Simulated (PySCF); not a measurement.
# C$_{4}$H$_{11}$FOSi (SMILES CC(C)(CF)O[SiH3]): what the fields show

```xyz
18

C    -0.8905    0.9480   -0.9399
C    -0.4129   -0.1175    0.0486
C    -1.4845   -1.1964    0.2412
C    -0.1182    0.5242    1.4119
F     0.7317    1.5929    1.2838
O     0.7268   -0.7602   -0.4473
Si    2.2630   -0.2885   -0.6563
H    -1.0317    0.4937   -1.9170
H    -0.1445    1.7338   -1.0235
H    -1.8294    1.3821   -0.6065
H    -1.1356   -1.9424    0.9512
H    -1.6689   -1.6877   -0.7103
H    -2.4116   -0.7617    0.6039
H     0.3741   -0.1963    2.0713
H    -1.0360    0.9011    1.8723
H     2.3710    0.9325   -1.4564
H     2.7359   -1.4742   -1.3563
H     2.9525   -0.0769    0.6176
```

Geometry: GFN2-xTB.

Theory: PBE0/pcSseg-1, SCF density, gas phase, non-relativistic in PySCF.

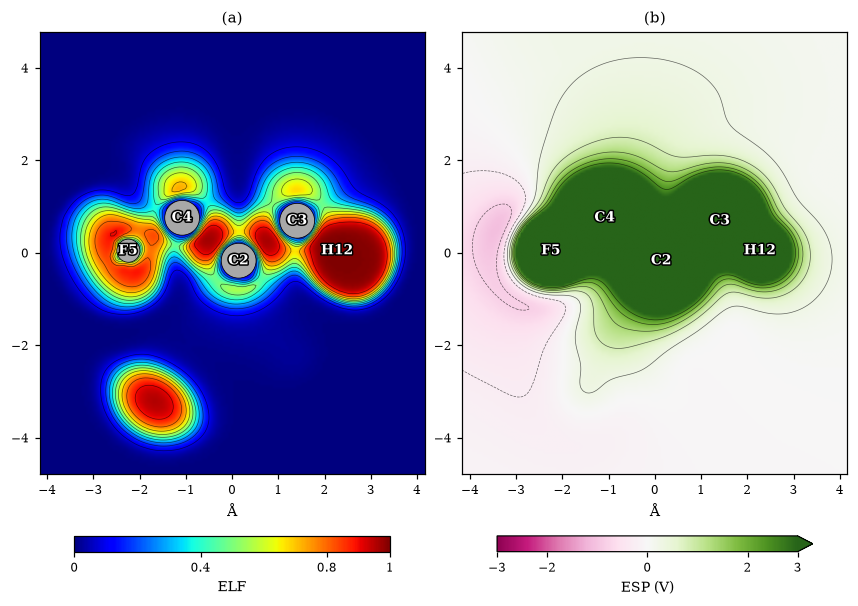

Figure 1. (a) electron localisation function; (b) molecular electrostatic potential on the plane of atoms C3, C2 and C4. Grey discs cover the atomic cores in the ELF map.

Q: Interpret the plot.

A: The plane passes through C, F and H nuclei.
C–F (1.37 Å): the ELF peaks at about 0.85 between the atoms (a shared but strongly polarised pair).
C–C (1.53 Å): the ELF peaks at about 0.95 between the atoms, as expected for localised, covalent bonding.
C–H (1.09 Å): the ELF climbs to about 1 towards the hydrogen, as it does in any bond to H: a covalent bond by its length.
The ELF also peaks beside F5, away from the bonds: lone-pair regions.
In this plane, outside the dense part of the molecule, the potential is most negative (−1.1 V) near F5.

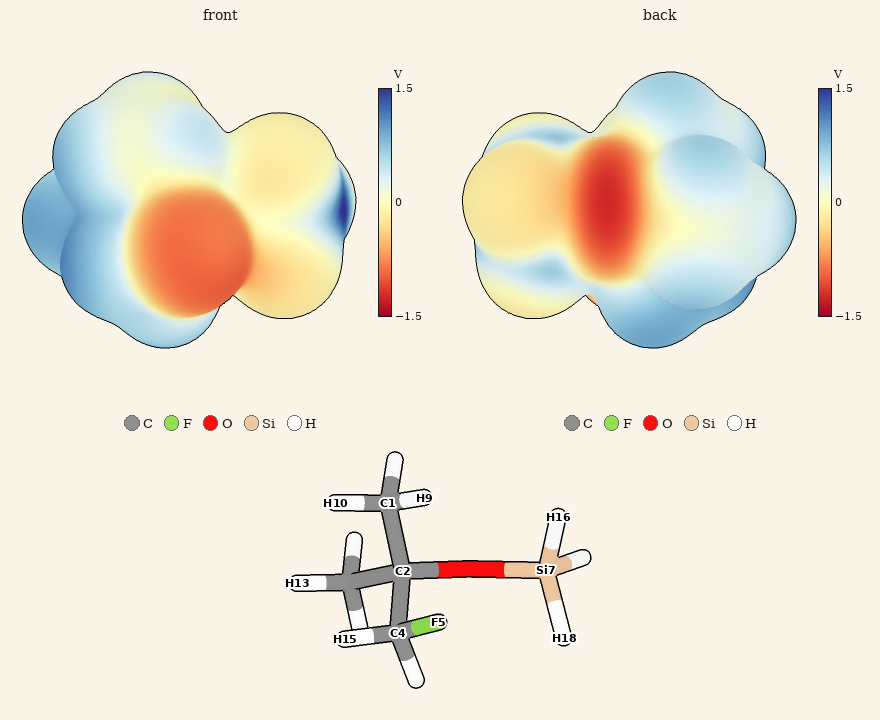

Figure 2. The molecular electrostatic potential painted on the density surface at 0.002 e/bohr³, seen from the front and from behind; red is negative and blue positive. The bare structure is drawn below in the same view.

Q: Where is the surface potential most negative and most positive?

A: The most negative region (about −1.2 V, or −28 kcal/mol for a unit charge) lies over O6, the most positive (about +1.3 V, or +30 kcal/mol for a unit charge) over Si7. O6 is a likely acceptor of a hydrogen bond.

The PBE0/pcSseg-1 NMR shielding run behind this (18 atoms in its input) took 35 s on one thread of Intel Xeon Platinum 8581C, with a peak memory of 0.83 GiB. The host was shared with other jobs, which can slow a run.
